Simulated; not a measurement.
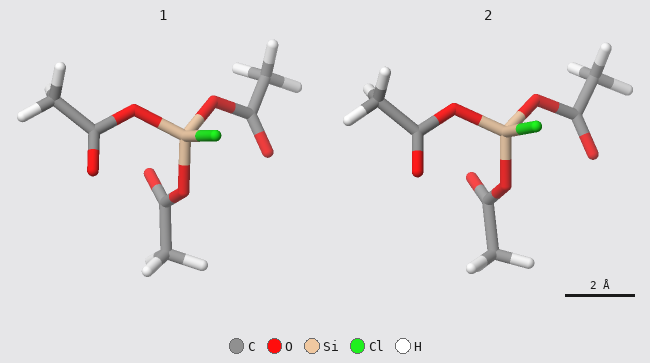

Two geometries of C₆H₉ClO₆Si (coarse preliminary run), drawn at one scale. One is the start of a relaxation, the other its converged end. Style: stick. Shown at a tilt.

Level of theory: RKS PBE-D4/def2-SVP. Set-up: force threshold 0.03 eV/Å; at most 200 steps.

Question: Which geometry has the lower energy?

Answer: Structure 1 is the relaxed one. The start comes from a force field. Over 12 geometry steps the energy falls by 98.9 kJ/mol. Largest force component: 4.5 eV/Å at the start, 0.025 eV/Å at the end. The forces were under the threshold at step 9 (counted from 0), but the run went on from there. The Cl atom moves most after the best rigid fit: 0.37 Å. By element the largest moves are Cl 0.37 Å, Si 0.30 Å, H 0.30 Å, O 0.30 Å, C 0.17 Å. Some distances before and after: C–H 1.024 → 1.109 Å, O–Si 1.613 → 1.687 Å, C–H 1.049 → 1.108 Å, C–C 1.553 → 1.501 Å. Bond angles that change, for instance: H–C–H 116.1° → 106.9°, O–Si–O 109.1° → 100.6°, H–C–H 114.6° → 107.1°.

The run behind this (23 atoms in its input) took 13 s (wall time) on one NVIDIA H100 GPU, with 10 threads of AMD EPYC 7R13. Command: `dft run in.yaml --threads 10 --pin off --events-out ev --progress --plain --max-ram 110592MiB --backend cuda --devices 0, --max-vram 75GiB`. The host was shared, and the program was a development build.
